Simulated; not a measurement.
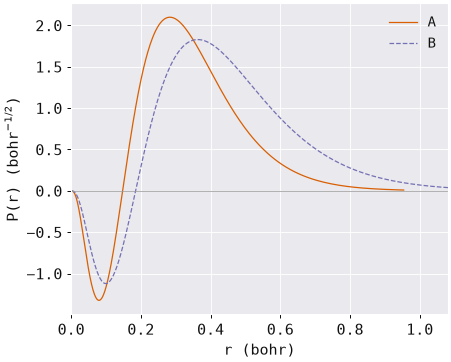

Two nuclei with the same 52 electrons, [Kr] 4d10 4f6 (open shells shared over both j by 2j + 1), were computed: Fm⁴⁸⁺; Po³²⁺. Theory: Dirac Kohn-Sham, BLYP, spin-unpolarised, spherical densities, point nucleus (computed with the in-house radial solver).

The plot shows P(r) = r R(r) of the 4d5/2 orbital in both runs (large components where relativistic).

Q: Assign A and B.

Answer: A is Fm⁴⁸⁺ (⟨r⟩ = 0.295 bohr, eigenvalue −2878 eV); B is Po³²⁺ (⟨r⟩ = 0.386 bohr, eigenvalue −1471 eV). The larger nuclear charge pulls the orbital in.

Cost: of two timed runs behind this, the shorter took 0.13 s of wall time and the longer 0.14 s, on one thread (processor not recorded).
